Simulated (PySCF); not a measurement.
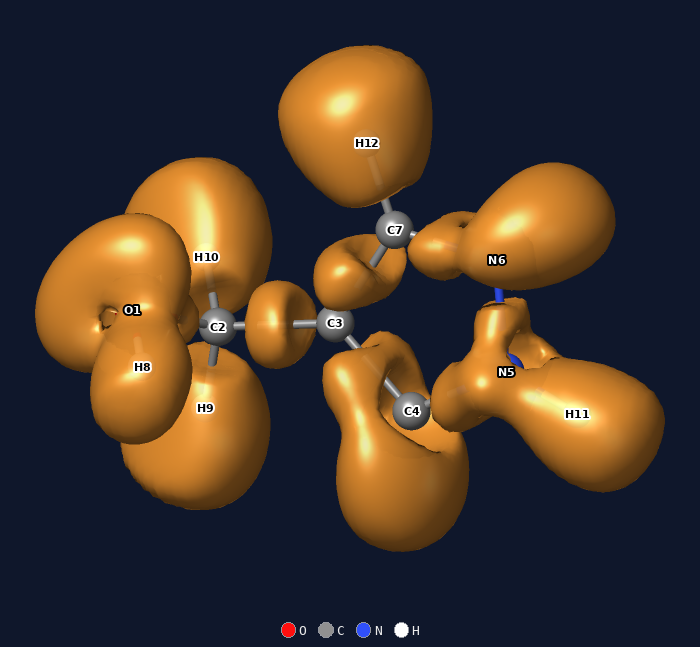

Figure 1: C$_{4}$H$_{5}$N$_{2}$O (SMILES OCc1[c][nH]nc1) (doublet). Isosurface of the ELF at 0.75 (orange), seen at a tilt. Core shells and regions of very low density are left out.

Geometry: GFN2-xTB.

The calculation used PySCF, UKS B3LYP, pcH-1 on C H N O, non-relativistic, mean-field spin-orbit, GIAO.

```yaml
atoms:
  - { symbol: O, position_ang: [-2.2251, -0.3950, 0.6681] }
  - { symbol: C, position_ang: [-1.5028, 0.2433, -0.3659] }
  - { symbol: C, position_ang: [-0.0254, 0.1084, -0.2055] }
  - { symbol: C, position_ang: [0.8618, -0.6512, -0.9381] }
  - { symbol: N, position_ang: [2.0890, -0.5144, -0.4395] }
  - { symbol: N, position_ang: [2.0702, 0.2995, 0.6210] }
  - { symbol: C, position_ang: [0.8094, 0.6776, 0.7736] }
  - { symbol: H, position_ang: [-1.9653, -1.3224, 0.7009] }
  - { symbol: H, position_ang: [-1.8009, -0.1546, -1.3468] }
  - { symbol: H, position_ang: [-1.7930, 1.2963, -0.3093] }
  - { symbol: H, position_ang: [2.9515, -0.9274, -0.7538] }
  - { symbol: H, position_ang: [0.5319, 1.3392, 1.5693] }
```

> Where are the electrons localised?

The surface consists of two regions between bonded C–C atoms (shared pairs), four regions around hydrogen nuclei, one region on C in which the atom's valence shell and bonds are merged, one region on N in which the atom's valence shell and bonds are merged and one joined region spread over several atoms (H, O), in which their bonds and any lone pairs are merged.

Values along some short contacts:
C–N (1.33 Å): the ELF peaks at about 0.90 between the atoms: localised, covalent bonding. N–N (1.34 Å): the ELF peaks at about 0.90 between the atoms; a covalent bond.

Timing: the PySCF run behind this (12 atoms in its input) took 41 s of wall time on one thread of Arm Neoverse V1, with a peak memory of 0.88 GiB. The host was shared with other jobs, which can slow a run.
